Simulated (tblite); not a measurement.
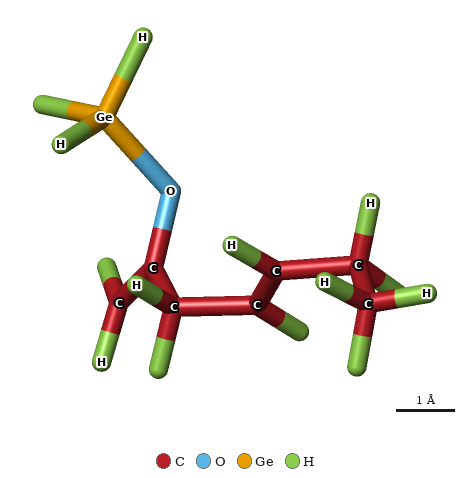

*The input geometry (stick view, seen at a tilt). Sticks mark near contacts.*

Bond lengths as drawn: C–C 1.32 to 1.51 Å, C–H 1.08 to 1.13 Å, C–O 1.39 Å, Ge–H 1.55 to 1.57 Å and Ge–O 1.80 Å.

Run report: C₇H₁₄GeO, geometry relaxation (part 1 of 2)

System: C₇H₁₄GeO.
Method: GFN2-xTB geometry optimisation, gas phase (tblite 0.8.0).

It belongs to a series of runs on one base structure; here: constitutional isomer.

The input:
```
{"job": {"kind": "relax", "xc": "GFN2-xTB", "basis": "xTB"}, "charge": 0, "multiplicity": 1}
C     -2.653000    -2.020700     0.018200
C     -1.815700    -0.996200    -0.033600
C     -0.592700    -0.891300     0.798100
C      0.650300    -0.788200    -0.008500
C      1.377800     0.319900     0.191500
C      2.654200     0.560800    -0.541900
C      3.788600     0.719700     0.444400
O     -2.095200     0.038100    -0.917100
Ge    -3.154000     1.415500    -0.459400
H     -2.542200    -2.871200     0.677600
H     -3.533700    -1.977700    -0.652400
H     -0.516100    -1.860900     1.364700
H     -0.737600    -0.090500     1.538700
H      0.978800    -1.574600    -0.694500
H      1.016600     1.080900     0.885400
H      2.526300     1.515000    -1.101500
H      2.922100    -0.291800    -1.212000
H      4.716900     1.010900    -0.094100
H      3.950100    -0.242700     1.011900
H      3.514500     1.478700     1.213100
H     -2.813900     1.763900     1.023500
H     -2.984300     2.660400    -1.398400
H     -4.662400     1.069200    -0.497700
```

The first line tells a small driver script what to run in tblite; the rest is the geometry in Å.

Command:
```bash
OMP_NUM_THREADS=1 python <driver script> task.json out
```

What the program printed:
```
step      E/eV     max force
  0    -763.74832    1.931
  1    -763.92635    1.672
  2    -764.02639    0.907
  3    -764.09422    0.615
  4    -764.14601    0.403
  5    -764.17114    0.394
  6    -764.20264    0.431
  7    -764.22107    0.367
  8    -764.23609    0.216
  9    -764.24676    0.189
 10    -764.25433    0.189
 11    -764.26074    0.177
 12    -764.26631    0.159
 13    -764.27112    0.146
 14    -764.27482    0.147
 15    -764.27743    0.117
 16    -764.27917    0.084
 17    -764.28048    0.080
 18    -764.28167    0.083
 19    -764.28286    0.074
 20    -764.28404    0.069
 21    -764.28525    0.072
 22    -764.28660    0.096
 23    -764.28803    0.095
 24    -764.28934    0.071
 25    -764.29043    0.063
 26    -764.29144    0.066
 27    -764.29251    0.073
 28    -764.29355    0.084
 29    -764.29446    0.094
 30    -764.29541    0.096
 31    -764.29663    0.116
 32    -764.29818    0.116
 33    -764.29977    0.081
 34    -764.30107    0.085
 35    -764.30219    0.080
 36    -764.30346    0.094
 37    -764.30497    0.097
 38    -764.30645    0.103
 39    -764.30759    0.071
 40    -764.30836    0.060
 41    -764.30888    0.050
 42    -764.30925    0.042
 43    -764.30951    0.038
 44    -764.30970    0.029
 45    -764.30989    0.033
 46    -764.31009    0.035
 47    -764.31029    0.031
 48    -764.31049    0.032
 49    -764.31068    0.033
 50    -764.31085    0.030
 51    -764.31101    0.027
 52    -764.31117    0.027
 53    -764.31135    0.033
 54    -764.31155    0.031
 55    -764.31172    0.029
 56    -764.31184    0.021
 57    -764.31194    0.021
 58    -764.31206    0.026
 59    -764.31222    0.034
 60    -764.31238    0.034
 61    -764.31253    0.027
 62    -764.31268    0.028
 63    -764.31286    0.040
 64    -764.31307    0.045
 65    -764.31324    0.026
 66    -764.31335    0.025
 67    -764.31343    0.020
 68    -764.31350    0.026
 69    -764.31357    0.021
 70    -764.31363    0.017
 71    -764.31368    0.018
 72    -764.31376    0.021
 73    -764.31385    0.023
 74    -764.31394    0.020
 75    -764.31402    0.019
 76    -764.31411    0.028
 77    -764.31421    0.035
 78    -764.31431    0.028
 79    -764.31438    0.014
 80    -764.31443    0.015
 81    -764.31449    0.018
 82    -764.31455    0.020
 83    -764.31460    0.013
 84    -764.31464    0.015
 85    -764.31468    0.018
 86    -764.31474    0.027
 87    -764.31482    0.028
 88    -764.31489    0.020
 89    -764.31496    0.023
 90    -764.31506    0.028
 91    -764.31523    0.052
 92    -764.31552    0.070
 93    -764.31594    0.069
 94    -764.31643    0.058
 95    -764.31699    0.064
 96    -764.31773    0.071
 97    -764.31880    0.113
 98    -764.32031    0.126
 99    -764.32218    0.112
100    -764.32366    0.146
101    -764.32021    0.272
102    -764.32655    0.106
103    -764.32754    0.083
104    -764.32921    0.090
105    -764.33048    0.171
106    -764.33135    0.085
107    -764.33167    0.073
108    -764.33250    0.103
109    -764.33290    0.050
110    -764.33328    0.043
111    -764.33390    0.066
112    -764.33460    0.086
113    -764.33540    0.071
114    -764.33655    0.064
115    -764.33795    0.074
116    -764.33915    0.063
117    -764.34013    0.059
118    -764.34123    0.068
119    -764.34211    0.087
120    -764.34291    0.090
121    -764.34375    0.069
122    -764.34450    0.046
123    -764.34488    0.038
124    -764.34544    0.041
125    -764.34596    0.056
126    -764.34655    0.059
127    -764.34722    0.052
128    -764.34793    0.054
129    -764.34866    0.057
130    -764.34943    0.058
131    -764.35023    0.056
132    -764.35099    0.059
133    -764.35171    0.058
134    -764.35237    0.054
135    -764.35300    0.042
136    -764.35351    0.052
137    -764.35397    0.052
138    -764.35443    0.050
139    -764.35494    0.049
140    -764.35541    0.046
141    -764.35581    0.042
142    -764.35613    0.036
143    -764.35649    0.046
144    -764.35694    0.049
145    -764.35744    0.042
146    -764.35786    0.035
147    -764.35815    0.033
148    -764.35838    0.030
149    -764.35862    0.031
150    -764.35887    0.034
151    -764.35914    0.036
152    -764.35948    0.043
153    -764.35992    0.047
154    -764.36048    0.057
155    -764.36115    0.060
156    -764.36185    0.065
157    -764.36271    0.072
158    -764.36381    0.069
159    -764.36509    0.083
160    -764.36621    0.079
161    -764.36707    0.060
162    -764.36767    0.065
163    -764.36830    0.052
164    -764.36903    0.053
165    -764.36967    0.053
166    -764.37028    0.039
167    -764.37069    0.039
168    -764.37111    0.055
169    -764.37156    0.067
170    -764.37196    0.062
171    -764.37248    0.038
172    -764.37301    0.040
173    -764.37329    0.041
174    -764.37365    0.035
175    -764.37394    0.031
176    -764.37432    0.038
177    -764.37457    0.040
178    -764.37476    0.030
179    -764.37489    0.022
180    -764.37504    0.021
181    -764.37517    0.023
182    -764.37537    0.031
183    -764.37558    0.033
184    -764.37584    0.031
185    -764.37613    0.035
186    -764.37651    0.041
187    -764.37694    0.048
188    -764.37742    0.042
189    -764.37786    0.042
190    -764.37828    0.043
191    -764.37873    0.042
192    -764.37919    0.038
193    -764.37963    0.035
194    -764.38005    0.039
195    -764.38042    0.042
196    -764.38072    0.031
197    -764.38092    0.029
198    -764.38108    0.028
199    -764.38120    0.026
200    -764.38135    0.024
201    -764.38150    0.026
202    -764.38165    0.029
203    -764.38180    0.036
204    -764.38201    0.037
205    -764.38227    0.040
206    -764.38258    0.043
207    -764.38288    0.055
208    -764.38325    0.052
209    -764.38368    0.048
210    -764.38417    0.046
211    -764.38454    0.041
212    -764.38495    0.039
213    -764.38535    0.044
214    -764.38577    0.068
215    -764.38629    0.066
216    -764.38697    0.049
217    -764.38775    0.045
218    -764.38847    0.052
219    -764.38975    0.091
220    -764.39105    0.084
221    -764.38954    0.220
222    -764.39326    0.075
223    -764.39471    0.068
224    -764.39752    0.197
225    -764.40013    0.125
226    -764.40444    0.095
227    -764.40512    0.242
228    -764.40826    0.116
229    -764.41066    0.073
230    -764.41263    0.105
231    -764.41444    0.091
232    -764.41622    0.088
233    -764.41785    0.109
234    -764.41911    0.086
235    -764.42069    0.157
236    -764.42214    0.066
237    -764.42300    0.063
238    -764.42340    0.046
239    -764.42379    0.042
240    -764.42413    0.036
241    -764.42439    0.031
242    -764.42455    0.025
243    -764.42467    0.017
244    -764.42476    0.020
245    -764.42484    0.028
246    -764.42492    0.018
247    -764.42501    0.019
248    -764.42507    0.026
249    -764.42515    0.027
250    -764.42527    0.024
251    -764.42539    0.026
252    -764.42550    0.023
253    -764.42561    0.025
254    -764.42576    0.026
255    -764.42597    0.032
256    -764.42619    0.030
257    -764.42638    0.022
258    -764.42654    0.021
259    -764.42669    0.024
260    -764.42685    0.025
261    -764.42697    0.024
262    -764.42706    0.022
263    -764.42713    0.018
264    -764.42720    0.019
265    -764.42728    0.022
266    -764.42737    0.029
267    -764.42748    0.031
268    -764.42761    0.025
269    -764.42777    0.029
270    -764.42796    0.024
271    -764.42815    0.036
272    -764.42834    0.037
273    -764.42854    0.029
274    -764.42876    0.027
275    -764.42895    0.026
276    -764.42910    0.029
277    -764.42922    0.025
278    -764.42933    0.022
279    -764.42941    0.013
280    -764.42946    0.013
281    -764.42950    0.010
282    -764.42952    0.010
```

Trajectory as extended XYZ (Å, eV, eV/Å), 10 of the 283 frames kept, from step=0 to step=282:
```
23
Properties=species:S:1:pos:R:3:forces:R:3 step=0 energy=-763.74832
C    -2.6530   -2.0207    0.0182   -0.8570  -0.0430  -0.5330
C    -1.8157   -0.9962   -0.0336   -0.9660   0.1200  -0.5490
C    -0.5927   -0.8913    0.7981   -0.1870  -1.7620   0.7680
C     0.6503   -0.7882   -0.0085    0.7220   1.6760   0.5470
C     1.3778    0.3199    0.1915   -0.2690  -1.1100  -0.8310
C     2.6542    0.5608   -0.5419    0.0380   0.2310  -0.3040
C     3.7886    0.7197    0.4444    0.6590  -0.1270   1.0230
O    -2.0952    0.0381   -0.9171    0.0680   0.4030   0.3530
Ge   -3.1540    1.4155   -0.4594   -0.1400   0.3430   0.3080
H    -2.5422   -2.8712    0.6776    0.0730   0.2180  -0.2910
H    -3.5337   -1.9777   -0.6524    0.5910  -0.2560   0.6520
H    -0.5161   -1.8609    1.3647   -0.2180   0.6770  -0.1910
H    -0.7376   -0.0905    1.5387    0.3510   0.0040  -0.3700
H     0.9788   -1.5746   -0.6945   -0.4520   0.3410   0.4160
H     1.0166    1.0809    0.8854    0.3280  -0.1870  -0.2970
H     2.5263    1.5150   -1.1015    0.2590  -0.6420  -0.0030
H     2.9221   -0.2918   -1.2120   -0.5100   0.7620   0.2270
H     4.7169    1.0109   -0.0941   -0.5480  -0.1980   0.6320
H     3.9501   -0.2427    1.0119   -0.0040   0.9340  -0.6950
H     3.5145    1.4787    1.2131    0.4310  -0.3600  -0.6180
H    -2.8139    1.7639    1.0235   -0.0830  -0.0740  -0.5770
H    -2.9843    2.6604   -1.3984    0.2500  -0.8140   0.3520
H    -4.6624    1.0692   -0.4977    0.4650  -0.1350  -0.0210
23
Properties=species:S:1:pos:R:3:forces:R:3 step=31 energy=-764.29663
C    -2.6950   -2.0464   -0.0791   -0.0120  -0.0290   0.0160
C    -1.8696   -1.0138    0.0019   -0.0180  -0.0190  -0.0440
C    -0.6356   -0.9531    0.8665   -0.1150  -0.0140   0.0090
C     0.6076   -0.7184    0.0623   -0.0550  -0.0150   0.0320
C     1.3640    0.3593    0.1761   -0.0100  -0.0060  -0.0060
C     2.6470    0.5856   -0.5541    0.0610   0.0150  -0.0030
C     3.8056    0.7240    0.4342    0.0310  -0.0020   0.0190
O    -2.0706    0.1234   -0.7333    0.0340  -0.0100  -0.0050
Ge   -3.1543    1.4380   -0.3763    0.0080   0.0320   0.0110
H    -2.5312   -2.9598    0.4632    0.0810   0.0380  -0.0030
H    -3.5748   -2.0044   -0.7020    0.0600   0.0300   0.0080
H    -0.5453   -1.8800    1.4346   -0.0060  -0.0580  -0.0180
H    -0.7711   -0.1234    1.5683    0.0230   0.0150   0.0170
H     0.8631   -1.4971   -0.6441   -0.0060  -0.0240   0.0270
H     1.0865    1.1395    0.8741    0.0120   0.0110   0.0210
H     2.5794    1.4999   -1.1478   -0.0420   0.0430  -0.0140
H     2.8402   -0.2457   -1.2332    0.0020  -0.0140  -0.0270
H     4.7345    0.9524   -0.0835   -0.0160  -0.0110  -0.0300
H     3.9392   -0.2022    0.9879   -0.0010  -0.0130   0.0190
H     3.6066    1.5217    1.1468   -0.0050   0.0100  -0.0090
H    -2.8884    1.9529    1.0128   -0.0040   0.0080  -0.0010
H    -2.7629    2.3998   -1.4404   -0.0020   0.0120  -0.0250
H    -4.5796    0.9746   -0.4789   -0.0200   0.0000   0.0060
23
Properties=species:S:1:pos:R:3:forces:R:3 step=63 energy=-764.31286
C    -2.6201   -2.0641   -0.1668   -0.0160   0.0050   0.0100
C    -1.8517   -1.0030    0.0219    0.0070   0.0070   0.0090
C    -0.6607   -0.9756    0.9462    0.0130  -0.0080   0.0130
C     0.5966   -0.7475    0.1626   -0.0010   0.0010   0.0000
C     1.3376    0.3442    0.2440    0.0110  -0.0050   0.0050
C     2.5879    0.5879   -0.5392   -0.0100   0.0090  -0.0110
C     3.8014    0.7227    0.3804    0.0030  -0.0100   0.0040
O    -2.0425    0.1616   -0.6669    0.0060   0.0030   0.0040
Ge   -3.1343    1.4849   -0.3762   -0.0220  -0.0280  -0.0190
H    -2.4286   -2.9931    0.3369    0.0070  -0.0010  -0.0010
H    -3.4636   -2.0259   -0.8350    0.0100  -0.0020  -0.0140
H    -0.6026   -1.9220    1.4874   -0.0110   0.0090  -0.0070
H    -0.7935   -0.1582    1.6619   -0.0250  -0.0050   0.0010
H     0.8575   -1.5388   -0.5282    0.0020   0.0090   0.0000
H     1.0660    1.1321    0.9368   -0.0020  -0.0060  -0.0090
H     2.4720    1.5121   -1.1117    0.0080   0.0110  -0.0220
H     2.7511   -0.2295   -1.2442   -0.0110  -0.0020   0.0110
H     4.7045    0.8825   -0.2036    0.0090   0.0050  -0.0030
H     3.9261   -0.1825    0.9703    0.0110  -0.0040   0.0090
H     3.6790    1.5624    1.0611   -0.0180  -0.0030   0.0000
H    -2.8710    2.1036    0.9707    0.0110  -0.0050   0.0070
H    -2.7585    2.3733   -1.5092    0.0040   0.0080  -0.0020
H    -4.5577    0.9999   -0.4433    0.0140   0.0120   0.0150
23
Properties=species:S:1:pos:R:3:forces:R:3 step=94 energy=-764.31643
C    -2.5690   -2.0957   -0.2346   -0.0110  -0.0120   0.0060
C    -1.8439   -1.0134   -0.0020   -0.0510   0.0230   0.0160
C    -0.6981   -0.9582    0.9759   -0.0210   0.0160  -0.0210
C     0.5753   -0.7552    0.2129    0.0150   0.0080   0.0030
C     1.3005    0.3498    0.2433   -0.0090   0.0210  -0.0310
C     2.5534    0.5669   -0.5440    0.0230  -0.0120  -0.0060
C     3.7675    0.7358    0.3706    0.0040  -0.0140   0.0030
O    -2.0431    0.1431   -0.7023    0.0060   0.0230  -0.0020
Ge   -3.0663    1.5061   -0.3418    0.0070  -0.0440   0.0020
H    -2.3717   -3.0202    0.2739   -0.0050  -0.0260   0.0030
H    -3.3754   -2.0782   -0.9471    0.0010  -0.0150  -0.0130
H    -0.6637   -1.8877    1.5472    0.0090   0.0160  -0.0200
H    -0.8604   -0.1185    1.6589    0.0020   0.0010  -0.0020
H     0.8465   -1.5753   -0.4390    0.0450  -0.0030   0.0150
H     1.0049    1.1719    0.8842    0.0190  -0.0050   0.0180
H     2.4449    1.4635   -1.1617   -0.0290   0.0020   0.0390
H     2.7186   -0.2814   -1.2104    0.0030  -0.0080  -0.0170
H     4.6575    0.9465   -0.2185   -0.0020   0.0050   0.0150
H     3.9379   -0.1761    0.9382    0.0000  -0.0070   0.0160
H     3.6163    1.5516    1.0749   -0.0190   0.0070  -0.0390
H    -2.6815    2.1211    0.9779   -0.0010   0.0040  -0.0020
H    -2.7561    2.3826   -1.5047    0.0050  -0.0120   0.0070
H    -4.4989    1.0480   -0.2959    0.0080   0.0300   0.0130
```

The GFN2-xTB geometry optimisation behind this (23 atoms in its input) needed 2.9 s of wall time on one thread of Arm Neoverse V1, with a peak memory of 0.18 GiB. The host was shared, so the time is rough.
